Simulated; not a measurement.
# TiTe2 monolayer (1T) under uniaxial strain along the armchair direction, normal to a, with the width clamped

Aim: how do the optical modes of TiTe2 monolayer (1T) shift and split under this strain?

Main program and level: unnamed code; DFT PBE, scalar-relativistic, plane waves, PAW; PAW set soft_1.

### Step 1. The structure

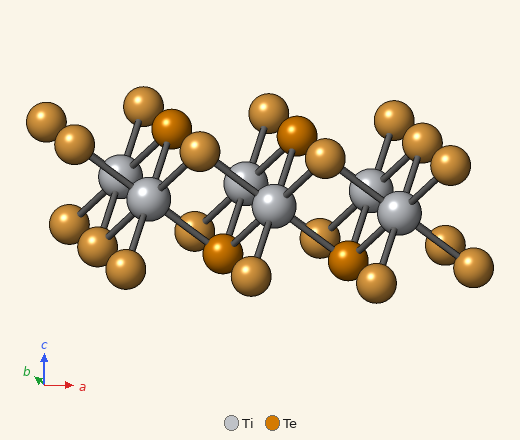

Start, viewed slightly off an axis; titanium light grey, tellurium orange. 2×1×1 cells are drawn. Some periodic images of atoms are drawn too.

The cell holds 3 atoms: 1 Ti and 2 Te. Cell: a = 3.730 Å, b = 3.730 Å, c = 30.424 Å, α = 90.0°, β = 90.0°, γ = 120.0°. Vacuum lies along c. The height across the vacuum is the one that the program set for its solve, not the one typed.

### Step 2. A rough relaxation first

A rough relaxation comes first, because large forces or stress need no tight tolerances yet. The program lengthens the typed cell of 20.0 Å along the normal to 30.4 Å, as its cut-off of the electrostatics needs, and moves no atom.

The input, input.yaml:

```yaml
crystal:
  lattice:
    - [3.73, 0.0, 0.0]
    - [-1.865, 3.23027, 0.0]
    - [0.0, 0.0, 20.0]
  atoms:
    - { symbol: Ti, position: [0.0, 0.0, 0.5] }
    - { symbol: Te, position: [0.333333, 0.666667, 0.5828] }
    - { symbol: Te, position: [0.666667, 0.333333, 0.4172] }
  periodic: [true, true, false]
kpoints:
  mp_grid: { grid: [6, 6, 1] }
hamiltonian:
  xc: pbe
  pseudopotentials: { kind: paw, paw: { folder: soft_1 } }
scf:
  occupations: { method: gaussian, width: 0.1 }
output:
  forces: true
  stress: true
  eigenvalues: true
relax:
  adjacent_minimum: "off"
  f_tol: 0.05
  max_steps: 80
  cell: { stress_2d_tol: 0.02 }
```

Launch:

```sh
$ dft run input.yaml --threads 8 --pin off --max-ram 16384MiB --backend cpu --events-out ev --progress --plain --runs-dir out
```

Numbers of over 12 decimals in the logs are rounded to 6 here.

The program printed:

```text
[...]
F+E_penalty+E_count = -16461.83639175 eV   max|allowed force component| = 1.837e-5 eV/Å   (the final SCF, on the basis selected at the relaxed cell)
  cell:  # Å, volume = 376.6749 Å³
    - [3.781028, 0, 0]
    - [-1.890514, 3.274466, 0]
    - [0, 0, 30.424]
  atoms:
    - { symbol: Ti, position: [0, 0, 0.328688] }
    - { symbol: Te, position: [0.333333, 0.666667, 0.385354] }
    - { symbol: Te, position: [0.666667, 0.333333, 0.272021] }
[key lines of the parts left out:]
SCF converged after 7 iterations
Free energy (F): -16461.836392 eV
Fermi energy:    -4.963018 eV
P = ½ c Tr σ = -0.0025 N/m
```

The job ended after 3.7 s (8 threads of AMD EPYC 9B45 (Zen 5), shared host; peak memory 0.84 GiB).

The steps of the relaxation:

```tsv
step	energy less that of the first step (eV)	largest force component (eV/Å)	volume (Å³)
1	0.0000	0.8236	366.58
2	0.0149	0.7990	371.41
3	-0.0789	0.0952	372.84
4	-0.0808	0.0175	374.88
5	-0.0810	0.0071	376.61
6	-0.0810	0.0001	376.67
7*	-0.0814	0.0000	376.67
```

Relaxation steps marked * repeat the geometry before them on a plane-wave basis chosen anew for their cell, so energy and pressure can jump there. Relaxation step 2 was tried and not accepted.

The run keeps the 12 symmetry operations that it works with, so distortions that break them were not tested.

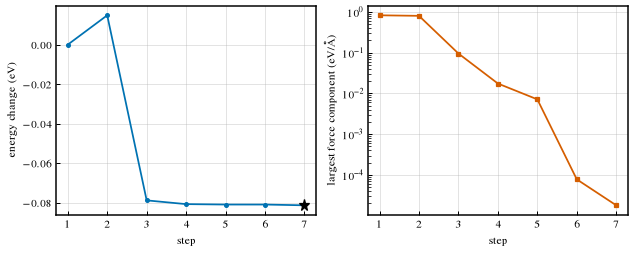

Energy and largest force along the relaxation. Stars mark steps on a basis chosen anew.

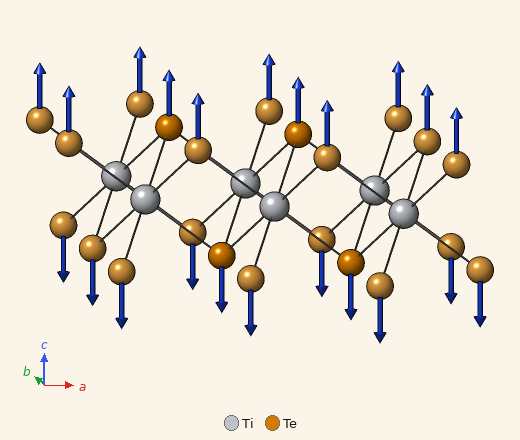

Displacements in the relaxation, exaggerated, measured against the changing cell; the longest in the cell stands for 0.07 Å. 2×1×1 cells are drawn. Some periodic images of atoms are drawn too.

```tsv
cell as run	before	after	change
a (Å)	3.730	3.781	+1.4 %
b (Å)	3.730	3.781	+1.4 %
```

The atoms that moved most (Å, along periodic axes as changes of fractional coordinates times the final cell, across vacuum about the mean position):

```tsv
atom	dx	dy	dz	length
Te3	0.000	0.000	-0.068	0.068
Te2	0.000	0.000	0.068	0.068
```

Final coordinates:

```cif
data_structure
_symmetry_space_group_name_H-M 'P 1'
_symmetry_Int_Tables_number 1
_cell_length_a 3.7810
_cell_length_b 3.7810
_cell_length_c 30.4240
_cell_angle_alpha 90.000
_cell_angle_beta 90.000
_cell_angle_gamma 120.000
_cell_volume 376.67
loop_
_atom_site_label
_atom_site_type_symbol
_atom_site_fract_x
_atom_site_fract_y
_atom_site_fract_z
_atom_site_occupancy
Ti1 Ti 0.00000 0.00000 0.32869 1
Te2 Te 0.33333 0.66667 0.38535 1
Te3 Te 0.66667 0.33333 0.27202 1
```

Numbers from this step:

* gap on the k-mesh: 0 eV
* area per atom: 4.127 Å²

The relaxation ends with a largest force component of 1.8e-5 eV/Å.

### Step 3. Relaxation

Harmonic phonons are second derivatives at a point where the forces vanish, and they are wanted at zero stress, so atoms and cell are relaxed first.

The input, input.yaml:

```yaml
crystal:
  lattice:
    - [3.781027672, 0.0, 0.0]
    - [-1.890513836, 3.2744660164, 0.0]
    - [0.0, 0.0, 30.424]
  atoms:
    - { symbol: Ti, position: [0.0, 0.0, 0.328687878] }
    - { symbol: Te, position: [0.3333333333, 0.6666666667, 0.3853542884] }
    - { symbol: Te, position: [0.6666666667, 0.3333333333, 0.2720214676] }
  periodic: [true, true, false]
kpoints:
  mp_grid: { grid: [12, 12, 1] }
hamiltonian:
  xc: pbe
  pseudopotentials: { kind: paw, paw: { folder: soft_1 } }
scf:
  occupations: { method: gaussian, width: 0.1 }
output:
  forces: true
  stress: true
  eigenvalues: true
  write_density: true
  write_potential: true
  elf: true
  volumetric_format: npy
relax:
  adjacent_minimum: "off"
  f_tol: 0.005
  max_steps: 80
  cell: { stress_2d_tol: 0.02 }
```

The program printed:

```text
[...]
Crystal: 3 atoms, lattice volume = 376.675 Å³
Basis set: ecut = 420 eV, 7361 PW (Γ), exchange–correlation on 54×54×432 points (8 copies of the dense FFT grid, shifted against one another)
Bands: 27, of which v1, the nominal top of the filled ones, is band 22 counted from 1 (21 counted from 0)
Symmetry: 12 space group operations
[...]
k-points: 19 of 144
[...]
SCF iter   9: F=-16461.851997 eV  HF=-16461.851997 eV  |F-HF|=8.61e-9  |Δ(HF+E_count)|=   1.52e-7  Δρ=8.39e-7  dr2=8.79e-9  ethr=2.27e-10  ⟨swp⟩=20.8  Hψ=4974  notcnv=0
SCF 1 converged in 9 iterations: F = -16461.851997 eV  dr2 = 8.79e-9
[...]
relax step   1: F+E_penalty+E_count = -16461.85199705 eV  Δ(F+E_penalty+E_count) = +0.000e0 eV  max|allowed force component| = 5.284e-2 eV/Å  Δτ_max = 0.0000 Å  P = -0.280 N/m  Ω = 376.675 Å³  fix = [c, alpha, beta]  reactions: c -0.000 N/m  (9 SCF iters, dr2 threshold 1.00e-7 eV, accepted)
Crystal: 3 atoms, lattice volume = 372.598 Å³
Basis set: ecut = 420 eV, 7337 PW (Γ), exchange–correlation on 54×54×432 points (8 copies of the dense FFT grid, shifted against one another)
[...]
SCF iter   6: F=-16461.853408 eV  HF=-16461.853408 eV  |F-HF|=6.82e-8  |Δ(HF+E_count)|=   1.52e-7  Δρ=1.84e-6  dr2=3.16e-8  ethr=3.97e-10  ⟨swp⟩=17.1  Hψ=5678  notcnv=0
SCF 2 converged in 6 iterations: F = -16461.853408 eV  dr2 = 3.16e-8
relax step   2: F+E_penalty+E_count = -16461.85340828 eV  Δ(F+E_penalty+E_count) = -1.411e-3 eV  max|allowed force component| = 9.831e-2 eV/Å  Δτ_max = 0.0272 Å  P = -0.313 N/m  Ω = 372.598 Å³  energy of the carried Pulay correction = +1.697e-4 eV  fix = [c, alpha, beta]  reactions: c -0.000 N/m  (6 SCF iters, dr2 threshold 1.75e-7 eV, accepted)
Crystal: 3 atoms, lattice volume = 372.505 Å³
[...]
SCF iter   6: F=-16461.854540 eV  HF=-16461.854540 eV  |F-HF|=1.13e-8  |Δ(HF+E_count)|=   4.20e-8  Δρ=1.26e-6  dr2=3.12e-8  ethr=6.82e-10  ⟨swp⟩=18.5  Hψ=5027  notcnv=0
SCF 3 converged in 6 iterations: F = -16461.854540 eV  dr2 = 3.12e-8
relax step   3: F+E_penalty+E_count = -16461.85454023 eV  Δ(F+E_penalty+E_count) = -1.132e-3 eV  max|allowed force component| = 2.134e-2 eV/Å  Δτ_max = 0.0091 Å  P = -0.139 N/m  Ω = 372.505 Å³  energy of the carried Pulay correction = +1.736e-4 eV  fix = [c, alpha, beta]  reactions: c -0.000 N/m  (6 SCF iters, dr2 threshold 3.00e-7 eV, accepted)
[...]
relax step   4: F+E_penalty+E_count = -16461.85474416 eV  Δ(F+E_penalty+E_count) = -2.039e-4 eV  max|allowed force component| = 5.185e-4 eV/Å  Δτ_max = 0.0005 Å  P = -0.022 N/m  Ω = 371.575 Å³  energy of the carried Pulay correction = +2.128e-4 eV  fix = [c, alpha, beta]  reactions: c -0.000 N/m  (6 SCF iters, dr2 threshold 2.85e-8 eV, accepted)
[...]
relax step   5: F+E_penalty+E_count = -16461.85476418 eV  Δ(F+E_penalty+E_count) = -2.002e-5 eV  max|allowed force component| = 4.403e-4 eV/Å  Δτ_max = 0.0007 Å  P = +0.000 N/m  Ω = 371.276 Å³  energy of the carried Pulay correction = +2.254e-4 eV  fix = [c, alpha, beta]  reactions: c +0.000 N/m  (5 SCF iters, dr2 threshold 6.79e-10 eV, accepted)
[...]
SCF iter   7: F=-16461.854532 eV  HF=-16461.854532 eV  |F-HF|=2.91e-11  |Δ(HF+E_count)|=  2.55e-11  Δρ=9.56e-9  dr2=5.85e-13  ethr=1.00e-12  ⟨swp⟩=13.8  Hψ=3715  notcnv=0
SCF 6 converged in 7 iterations: F = -16461.854532 eV  dr2 = 5.85e-13
relax step   6: F+E_penalty+E_count = -16461.85453189 eV  Δ(F+E_penalty+E_count) = +2.323e-4 eV  max|allowed force component| = 4.909e-4 eV/Å  Δτ_max = 0.0000 Å  P = +0.001 N/m  Ω = 371.276 Å³  fix = [c, alpha, beta]  reactions: c +0.000 N/m  stress off target by 1.04e-3 N/m on what of the cell is left free  SCF on the basis re-selected at this cell (its energy is not comparable with the rows above)  (7 SCF iters)
basis re-selected at this cell: Δ(F+E_penalty+E_count) = +2.323e-4 eV, ΔP = +0.001 N/m vs the last step (what re-selecting the basis moved, of the pressure what is left beyond the Pulay correction that the steps carried, after the strain that the cell walked since its last selection, with what the two solves' SCF thresholds leave and, on support functions, any second-order correction that the steps lacked; it is no m [...]
SCF converged after 7 iterations
Free energy (F): -16461.854532 eV
[...]
Internal energy: -16461.847964 eV  (E = F + TS)
E sigma→0 (E₀):  -16461.851248 eV
Entropy (-TS):   -0.006568 eV (-2.189 meV/atom)
Fermi energy:    -4.859837 eV
[...]
--- Forces (eV/Å), atoms counted from 1 ---
  atom   1  Ti     0.00000000     0.00000000     0.00000000
  atom   2  Te    -0.00000000     0.00000000     0.00049091
  atom   3  Te    -0.00000000    -0.00000000    -0.00049091
  max |Σ_I F_I| component: 9.25e-18 eV/Å
--- 2D stress c σ (N/m, compression-positive) ---
        0.001041       0.000000      -0.000000
       -0.000000       0.001041      -0.000000
       -0.000000      -0.000000       0.000000
  P = ½ c Tr σ = 0.0010 N/m
--- Band table (eV; the first three rows and the last of 19) ---
  k-point 0: bands = [... 18 lower, -6.3057, -6.2729, -4.4154, -4.4154, -4.3400, -3.6982, -3.6982, -1.4840, ... 1 higher]
  k-point 1: bands = [... 18 lower, -6.2954, -5.9310, -4.8838, -4.6415, -4.3898, -3.6839, -3.5468, -1.9357, ... 1 higher]
  k-point 2: bands = [... 18 lower, -6.2832, -6.0320, -5.7274, -5.0125, -4.4854, -3.6124, -3.3991, -2.5340, ... 1 higher]
  k-point 18: bands = [... 18 lower, -8.4507, -7.5412, -6.7788, -6.7788, -3.7766, -3.6323, -3.6323, -2.4209, ... 1 higher]
--- Relaxed structure (5 steps of the walk, 5 accepted, 1 SCFs on fresh bases) ---
[...]
cell:  # Å, volume = 371.2760 Å³
    - [3.753833, 0, 0]
    - [-1.876917, 3.250915, 0]
    - [0, 0, 30.424]
  atoms:
    - { symbol: Ti, position: [0, 0, 0.328687878] }
    - { symbol: Te, position: [0.333333, 0.666667, 0.385957] }
    - { symbol: Te, position: [0.666667, 0.333333, 0.271419] }
```

Elapsed: 5.8 s, on 8 threads; peak memory 1.1 GiB.

Step by step:

```tsv
step	energy less that of the first step (eV)	largest force component (eV/Å)	volume (Å³)
1	0.0000	0.0528	376.67
2	-0.0014	0.0983	372.60
3	-0.0025	0.0213	372.50
4	-0.0027	0.0005	371.57
5	-0.0028	0.0004	371.28
6*	-0.0025	0.0005	371.28
```

Relaxation steps marked * repeat the geometry before them on a plane-wave basis chosen anew for their cell, so energy and pressure can jump there.

The run keeps the 12 symmetry operations that it works with, so distortions that break them were not tested.

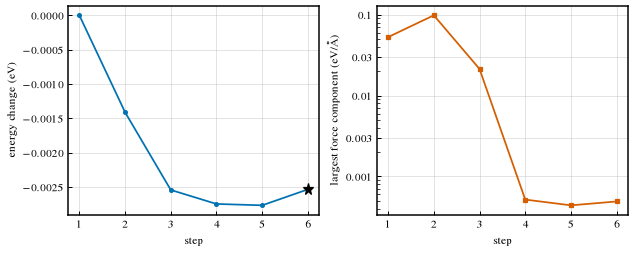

Energy and largest force along the relaxation. Stars mark steps on a basis chosen anew.

```tsv
cell as run	before	after	change
a (Å)	3.781	3.754	-0.7 %
b (Å)	3.781	3.754	-0.7 %
```

The atoms that moved most (Å, along periodic axes as changes of fractional coordinates times the final cell, across vacuum about the mean position):

```tsv
atom	dx	dy	dz	length
Te2	0.000	0.000	0.018	0.018
Te3	0.000	0.000	-0.018	0.018
```

Final coordinates:

```cif
data_structure
_symmetry_space_group_name_H-M 'P 1'
_symmetry_Int_Tables_number 1
_cell_length_a 3.7538
_cell_length_b 3.7538
_cell_length_c 30.4240
_cell_angle_alpha 90.000
_cell_angle_beta 90.000
_cell_angle_gamma 120.000
_cell_volume 371.28
loop_
_atom_site_label
_atom_site_type_symbol
_atom_site_fract_x
_atom_site_fract_y
_atom_site_fract_z
_atom_site_occupancy
Ti1 Ti 0.00000 0.00000 0.32869 1
Te2 Te 0.33333 0.66667 0.38596 1
Te3 Te 0.66667 0.33333 0.27142 1
```

This step gave:

| Quantity | Value |
| --- | --- |
| area per atom | 4.068 Å² |

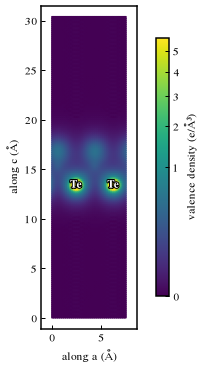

Valence density in the ac plane at fractional y = 0.333, with atoms of Te within 0.2 Å of it. It is the smooth field of the valence electrons, not physical close to the nuclei. The colour scale is stretched toward low values.

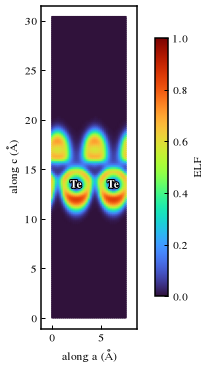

ELF in the ac plane at fractional y = 0.333, with atoms of Te within 0.2 Å of it. It is the smooth field of the valence electrons, not physical close to the nuclei.

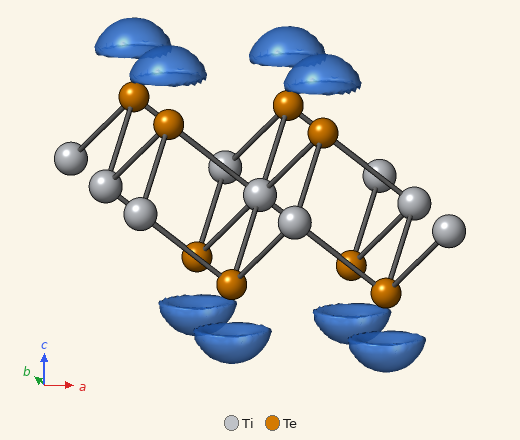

Surface of ELF = 0.77. 2×2×1 cells are drawn.

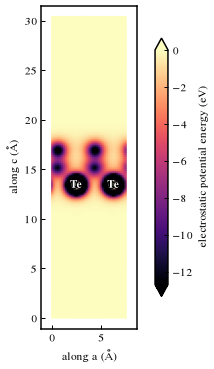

Electrostatic potential energy in the ac plane at fractional y = 0.333, with atoms of Te within 0.2 Å of it. With pseudopotentials it is smooth inside the atoms' cores, unlike the true potential.

The cell shrank by 0.7 % in its periodic edges. First to last step the energy falls by 0.003 eV, across changes of basis; the largest move, 0.018 Å, is that of Te2 and 1 other atom alike.

### Step 4. Tight relaxation

Phonons need small forces and stress, so the relaxation is finished with tight tolerances on 12×12×1 k points.

input.yaml, the sections that differ from step 3:

```yaml
crystal:
  lattice:
    - [3.7538330906, 0.0, 0.0]
    - [-1.8769165453, 3.2509148181, 0.0]
    - [0.0, 0.0, 30.424]
  atoms:
    - { symbol: Ti, position: [0.0, 0.0, 0.328687878] }
    - { symbol: Te, position: [0.3333333333, 0.6666666667, 0.3859565477] }
    - { symbol: Te, position: [0.6666666667, 0.3333333333, 0.2714192083] }
  periodic: [true, true, false]
scf:
  occupations: { method: methfessel_paxton, width: 0.2 }
relax:
  adjacent_minimum: "off"
  f_tol: 0.001
  max_steps: 60
  cell: { stress_2d_tol: 0.002 }
# kpoints, hamiltonian, output: as in step 3
```

The program printed:

```text
[...]
Crystal: 3 atoms, lattice volume = 371.276 Å³
Basis set: ecut = 420 eV, 7313 PW (Γ), exchange–correlation on 54×54×432 points (8 copies of the dense FFT grid, shifted against one another)
Bands: 27, of which v1, the nominal top of the filled ones, is band 22 counted from 1 (21 counted from 0)
Symmetry: 12 space group operations
[...]
k-points: 19 of 144
[...]
--- Relaxed structure (3 steps of the walk, 2 accepted, 1 SCFs on fresh bases) ---
[...]
cell:  # Å, volume = 371.3066 Å³
    - [3.753988, 0.0, 0]
    - [-1.876994, 3.251049, 0]
    - [0, 0, 30.424]
  atoms:
    - { symbol: Ti, position: [0, 0, 0.328688] }
    - { symbol: Te, position: [0.333333, 0.666667, 0.385943] }
    - { symbol: Te, position: [0.666667, 0.333333, 0.271433] }
[key lines of the parts left out:]
SCF converged after 10 iterations
Free energy (F): -16461.850823 eV
Fermi energy:    -4.838961 eV
P = ½ c Tr σ = 0.0009 N/m
```

Elapsed: 3.7 s, on 8 threads; peak memory 1.1 GiB.

Little changed from the start: no atom moved by 0.005 Å and no cell edge by 0.1 %.

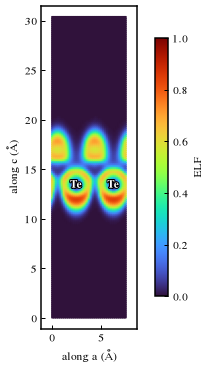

ELF in the ac plane at fractional y = 0.333, with atoms of Te within 0.2 Å of it. It is the smooth field of the valence electrons, not physical close to the nuclei.

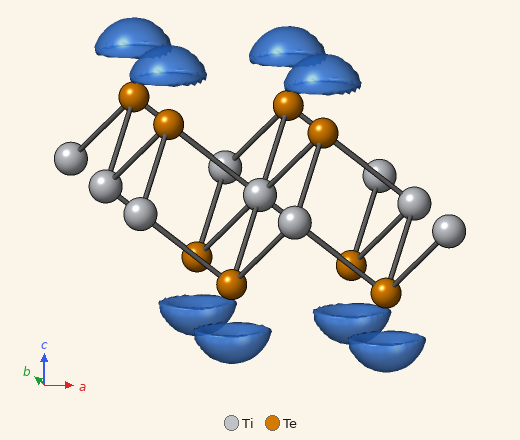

Surface of ELF = 0.77. 2×2×1 cells are drawn.

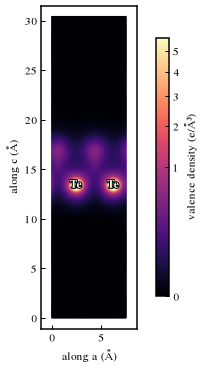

Valence density in the ac plane at fractional y = 0.333, with atoms of Te within 0.2 Å of it. It is the smooth field of the valence electrons, not physical close to the nuclei. The colour scale is stretched toward low values.

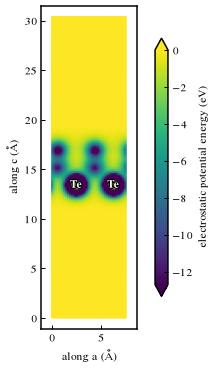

Electrostatic potential energy in the ac plane at fractional y = 0.333, with atoms of Te within 0.2 Å of it. With pseudopotentials it is smooth inside the atoms' cores, unlike the true potential.

The largest force component left is 0.038 meV/Å, within the tolerances set.

(Continued in part 2 of 2.)

[Logs are printed without paths, hosts, clocks, repeated set-up lines and the standing remarks that a program may print on its own settings, such as how far it seeks lower states.]

[Hosts, paths, dates, database ids (printed as entryN), source tags and the programs' standing remarks are cut or masked in the printed files.]
